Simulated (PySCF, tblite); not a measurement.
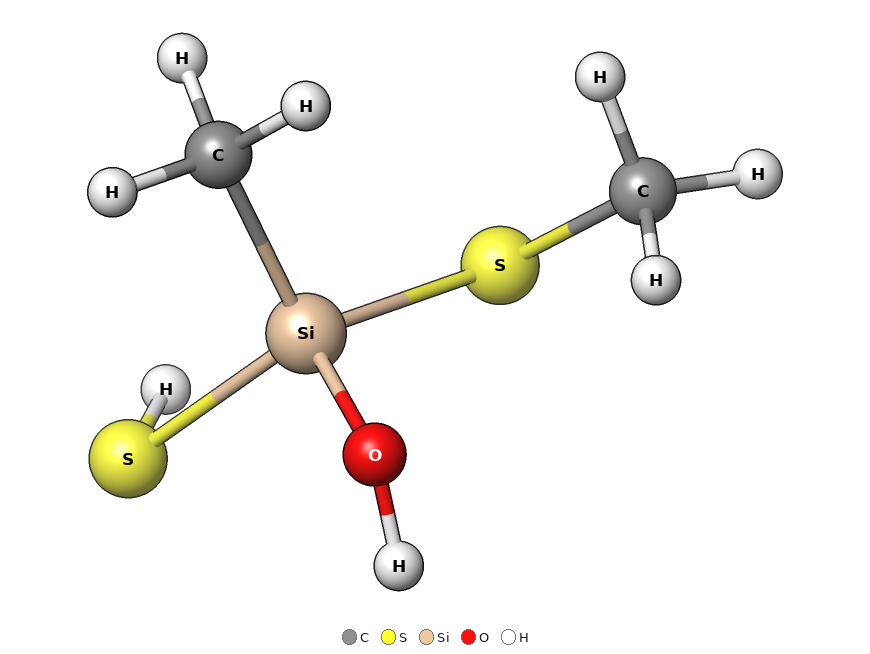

Ball-and-stick drawing of a structure.

The geometry was computed by an optimisation with GFN2-xTB. A GFN2-xTB frequency run at this geometry shows a minimum.

What is the molecular formula?

C₂H₈OS₂Si, 14 atoms: 2 carbon, 8 hydrogen, 1 oxygen, 2 sulfur and 1 silicon.

What is its SMILES?

CS[Si@](C)(O)S

Which point group does it belong to?

C1.

The parts below concern this one geometry. Atoms keep their numbers from picture to picture.

### Geometry

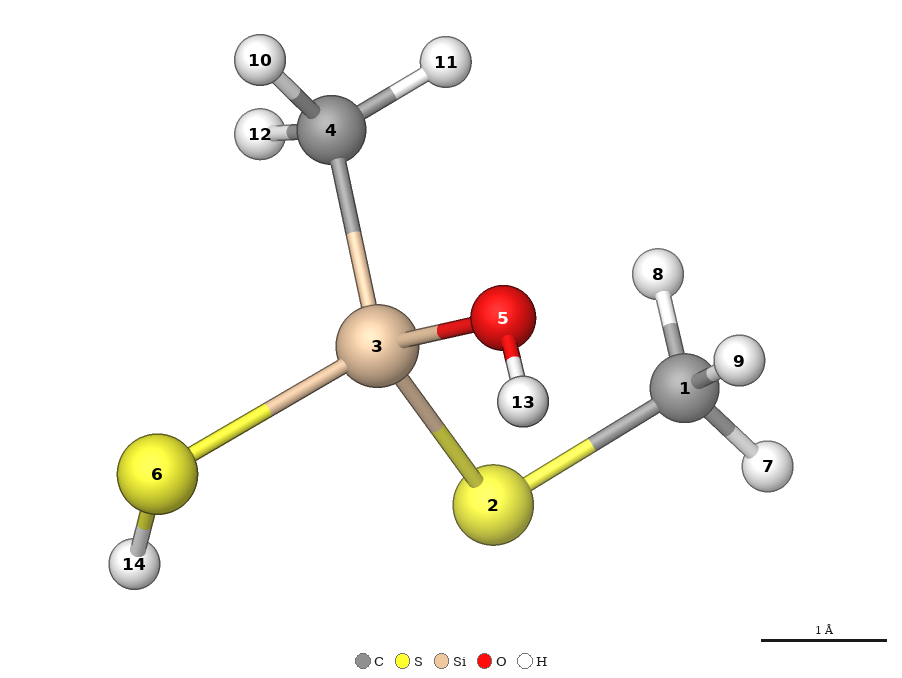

Atoms carry their numbers in the input. A GFN2-xTB frequency run at this geometry shows a minimum.

Give the bond lengths.

```
  bond  length (Å)   order
 C1–S2       1.817  single
 C1–H7       1.085  single
 C1–H8       1.085  single
 C1–H9       1.085  single
S2–Si3       2.161  single
Si3–C4       1.894  single
Si3–O5       1.623  single
Si3–S6       2.157  single
C4–H10       1.085  single
C4–H11       1.085  single
C4–H12       1.086  single
O5–H13       0.956  single
S6–H14       1.321  single
```

### Polarisability

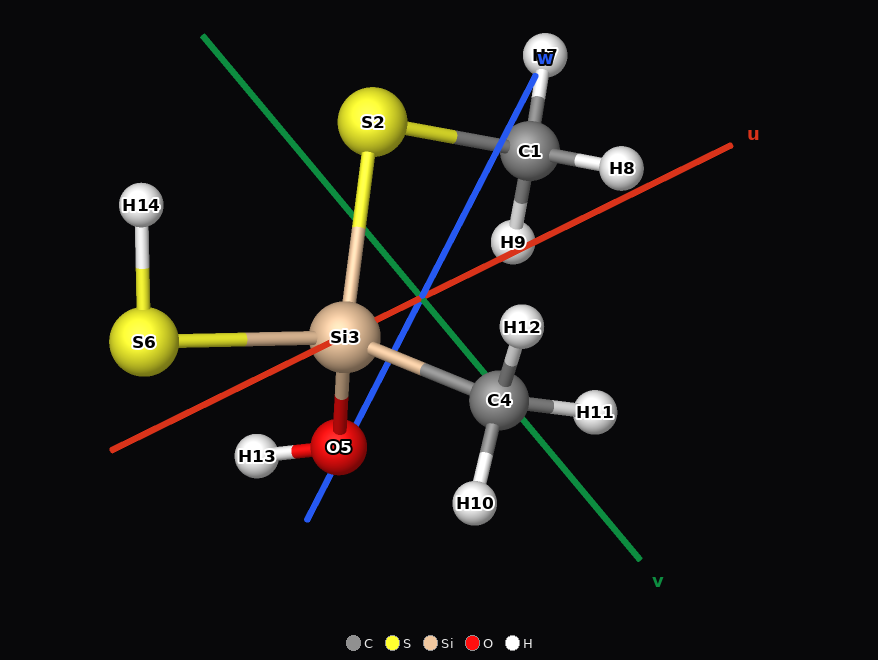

The lines u, v and w are the principal axes of the static dipole polarisability. A GFN2-xTB frequency run at this geometry shows a minimum. Method: CAM-B3LYP/def2-SVPD (PySCF 2.14.0).

Along which axis is the molecule most polarisable, and along which least?

Most along u (close to the long direction C1···S6), least along w.

Give the three principal values.

u 112.7, v 93.0, w 82.0 bohr³; mean 95.9, anisotropy 26.9 bohr³.

### Charges

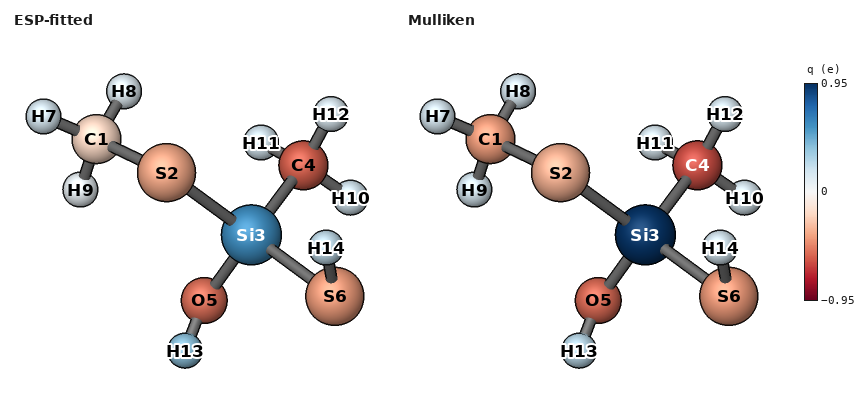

Atomic charges of one calculation by 2 schemes, on one colour scale. A GFN2-xTB frequency run at this geometry shows a minimum. Level of theory: PBE0/pcSseg-1 (PySCF 2.14.0).

On which atom do the schemes disagree most?

On Si3 (from 0.59 to 0.93 e).

List the charges (e), one line for each set of equivalent atoms.

```csv
atom,ESP-fitted,Mulliken
C1,−0.19,−0.40
S2,−0.36,−0.33
Si3,0.59,0.93
C4,−0.57,−0.61
O5,−0.53,−0.54
S6,−0.39,−0.40
H7,0.16,0.16
H8,0.11,0.16
H9,0.07,0.16
H10,0.17,0.15
H11,0.17,0.14
H12,0.14,0.15
H13,0.39,0.26
H14,0.24,0.17
```

### Quadrupole coupling

A GFN2-xTB frequency run at this geometry shows a minimum. Electric field gradients from the ground-state density, PBE0/pcSseg-1 (PySCF 2.14.0), non-relativistic apart from any core potentials.

Give the largest field-gradient component, the quadrupole coupling constant and the asymmetry for 33S at S2 (Q = −67.81 mb), 17O at O5 (Q = −25.6 mb), 33S at S6 (Q = −67.81 mb).

```tsv
atom	V_zz (a.u.)	e²qQ/h (MHz)	η
S2	−2.254	35.9	0.89
O5	1.490	−8.96	0.39
S6	−2.065	32.9	0.76
```

Mulliken values depend strongly on the basis set and can even reverse the polarity of a bond. The geometry is semi-empirical. Around Si such bond lengths and angles can be off by a tenth of an ångström or more and by several degrees, and values that hang on the shape move with them.

Wall-clock times with 14 atoms in the input: PBE0/pcSseg-1 NMR shielding in PySCF, 39 s; TDDFT CAM-B3LYP/def2-SVPD in PySCF, 79 s. They ran on one thread of Arm Neoverse N1. The times give a sense of scale, and aren't a controlled comparison. The hosts were shared with other jobs, which can slow a run.
